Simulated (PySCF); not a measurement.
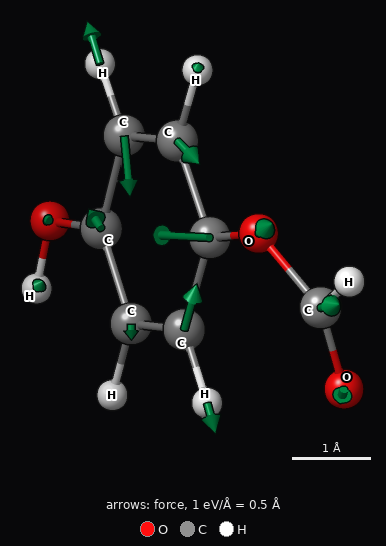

Starting geometry of C7H6O3 with the computed forces as green arrows. Style: ball-and-stick. Shown from a free direction.

The start comes from GFN2-xTB. Its atoms were then displaced at random by about 0.01 Å.

All numbers below come from PySCF, PBE0-D3(BJ)/def2-SVP geometry optimisation, gas phase. 

What follows when this structure is relaxed?

It isn't relaxed: the largest force vector, on a C atom, is 2.80 eV/Å. The final displacements have little in common with the starting forces (cosine between the two patterns 0.06). The largest move after the best rigid fit is that of an O atom, 0.54 Å. Largest moves by element: O 0.54 Å, H 0.24 Å, C 0.16 Å. Among the contacts that change: C–O 1.342 → 1.384 Å, C–H 1.058 → 1.091 Å, C–C 1.418 → 1.397 Å, C–C 1.380 → 1.396 Å. Bond angles that change, for instance: C–O–H 112.0° → 109.4°, O–C–C 116.4° → 114.1°, C–C–C 118.1° → 120.2°. Among other motions, torsion angles change about C–O by about 25°. The energy falls by 13.0 kJ/mol in 14 geometry steps. Cost: 3.4 min on 1 thread of Arm Neoverse V1, with other jobs on the host.
